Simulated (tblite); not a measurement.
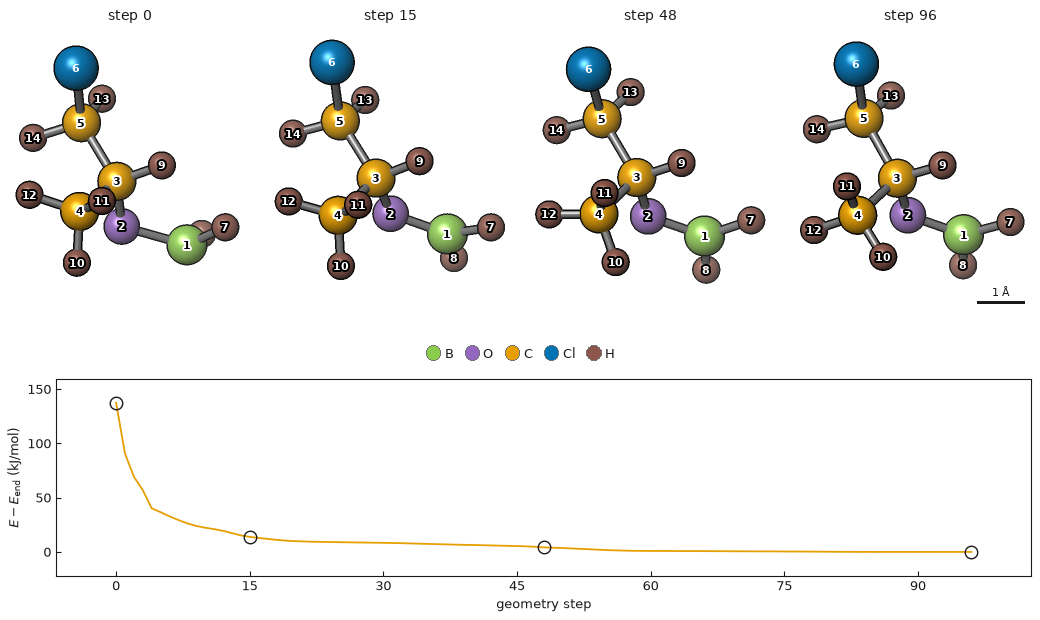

Frames of a relaxation of C₃H₈BClO, marked on the history of the run. Style: ball-and-stick. Shown from a free direction.

All numbers below come from tblite 0.8.0, GFN2-xTB geometry optimisation, gas phase. 

Question: Describe the path.

Answer: The largest move after the best rigid fit is that of H12, 0.90 Å. By element the largest moves are H 0.90 Å, O 0.27 Å, B 0.26 Å, C 0.16 Å, Cl 0.13 Å. Near-neighbour distances that change, for instance: B1–O2 1.475 → 1.323 Å, C4–H11 1.133 → 1.086 Å, B1–H8 1.208 → 1.171 Å, O2–C3 1.377 → 1.413 Å. Among the angles between lasting bonds that change: B1–O2–C3 114.0° → 124.9°, H7–B1–H8 112.4° → 122.3°, O2–C3–C5 114.5° → 106.8°. Among other motions, groups turn about C3–C4 by about 45°. Over 96 geometry steps the energy falls by 137.6 kJ/mol. From step 0 to 15: H8 moves most (0.54 Å), energy −123.7 kJ/mol. From step 15 to 48: H atoms move most (0.39 Å), energy −9.72 kJ/mol. From step 48 to 96: H atoms move most (0.41 Å), energy −4.18 kJ/mol.

The GFN2-xTB geometry optimisation behind this (14 atoms in its input) needed 1.7 s of wall time on one thread of Intel Xeon at 2.5 GHz, with a peak memory of 0.18 GiB. The host was shared with other jobs.
